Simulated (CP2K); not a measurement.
# C 1s spectrum of 1,1,1-trifluoroethane

The C K edge of one free molecule of 1,1,1-trifluoroethane (C₂H₃F₃), computed by linear-response time-dependent DFT in CP2K (PBE with 45 % exact exchange, aug-cc-pVDZ basis) at a relaxed geometry; the core level is corrected by the GW2X method. Each line is drawn as a Gaussian of 0.5 eV full width. Dashed lines mark the ionisation thresholds.

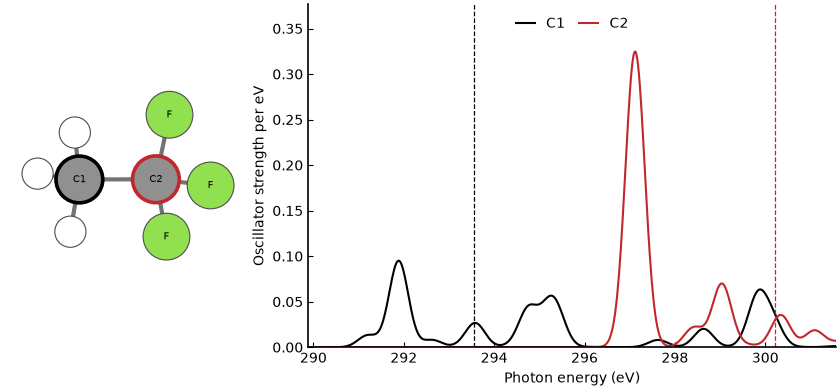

The first maxima lie at 291.9 eV for C1 (bonded to C and three H) and 297.1 eV for C2 (bonded to C and three F). The level of C2 is the deepest: its ionisation energy, 300.2 eV, exceeds that of C1 by 6.7 eV. Against measured spectra such C 1s lines come out up to 2.5 eV too high, by how much varies from molecule to molecule. Vibrations aren't included. Above the threshold the continuum is cut into single lines by the finite basis, so their positions mean little.

Run time: 16 s on 2 threads of Arm Neoverse V2, shared host (CP2K, core-level spectrum, PBEh(45%), all-electron, C2H3F3, 8 atoms, basis aug-cc-pVDZ).
